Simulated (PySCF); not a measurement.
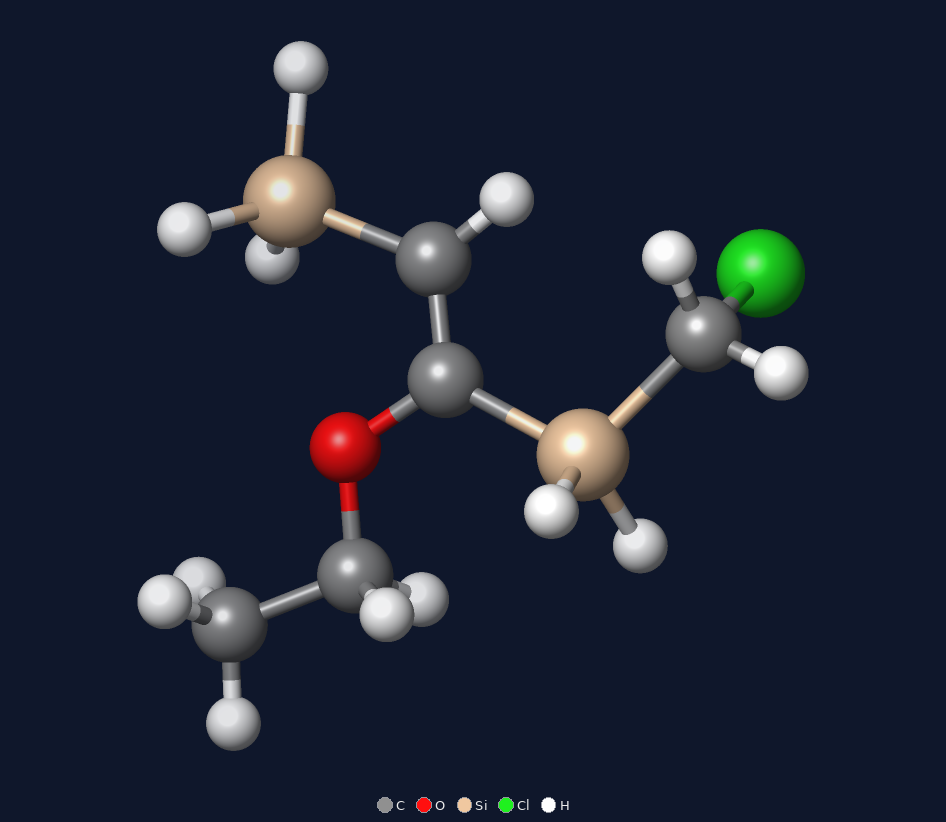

The computed structure is the end point of a GFN2-xTB optimisation. No frequency run is at hand to confirm it as a minimum. Properties computed with PBE0/pcSseg-1, gas phase (PySCF 2.14.0).

Computed properties:

The species is C₅H₁₃ClOSi₂ (`CCO/C(=C\[SiH3])[SiH2]CCl`).
- dipole moment: 3.04 D
- HOMO energy (Kohn–Sham orbital): −6.79 eV
- LUMO energy (Kohn–Sham orbital): −0.58 eV
- HOMO–LUMO gap: 6.21 eV

The geometry is semi-empirical. Around Si such bond lengths and angles can be off by a tenth of an ångström or more and by several degrees, and values that hang on the shape move with them.

Run time: the PBE0/pcSseg-1 NMR shielding run behind this (22 atoms in its input) took 1.9 min on one thread of Arm Neoverse N1, with a peak memory of 1 GiB. The host was shared with other jobs, which can slow a run.
